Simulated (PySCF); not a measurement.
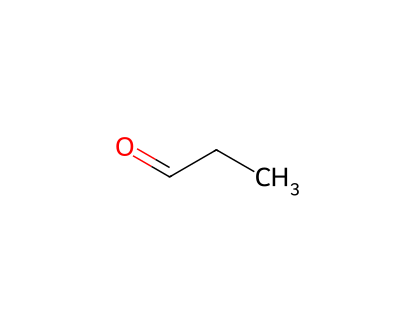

The computed structure is the end point of a PBE0-D3(BJ)/def2-SVP optimisation. No frequency run is at hand to confirm it as a minimum. Program: PySCF 2.14.0.

At this fixed geometry, give HOMO energy (eV) at these levels: BHandHLYP/aug-pcX-1 (pcseg-1 on H); CAM-B3LYP/def2-SVPD; CAM-B3LYP/def2-SVPD in acetonitrile (IEF-PCM); CAM-B3LYP/def2-SVPD in chloroform (IEF-PCM); PBE0/pcSseg-1 in acetonitrile (IEF-PCM); PBE0/pcSseg-1 in chloroform (IEF-PCM); PBE0/pcSseg-1 in dimethylsulfoxide (IEF-PCM); WP04/pcSseg-1 in chloroform (IEF-PCM); ωB97X-D/pcSseg-1 in chloroform (IEF-PCM).

```tsv
level	HOMO energy (eV)
BHandHLYP/aug-pcX-1 (pcseg-1 on H)	−9.07
CAM-B3LYP/def2-SVPD	−9.00
CAM-B3LYP/def2-SVPD in acetonitrile (IEF-PCM)	−9.05
CAM-B3LYP/def2-SVPD in chloroform (IEF-PCM)	−9.02
PBE0/pcSseg-1 in acetonitrile (IEF-PCM)	−7.47
PBE0/pcSseg-1 in chloroform (IEF-PCM)	−7.45
PBE0/pcSseg-1 in dimethylsulfoxide (IEF-PCM)	−7.47
WP04/pcSseg-1 in chloroform (IEF-PCM)	−8.63
ωB97X-D/pcSseg-1 in chloroform (IEF-PCM)	−9.40
```

Cost: 9 timed runs behind this (inputs of 10 atoms) needed 8.6 to 18 s of wall time each (median 12 s), on one thread (processor not recorded). Of these: PBE0/pcSseg-1 NMR shielding (3 runs), 8.6 to 12 s each; TDDFT CAM-B3LYP/def2-SVPD (3 runs), 16 to 18 s each. This isn't a like-for-like benchmark.
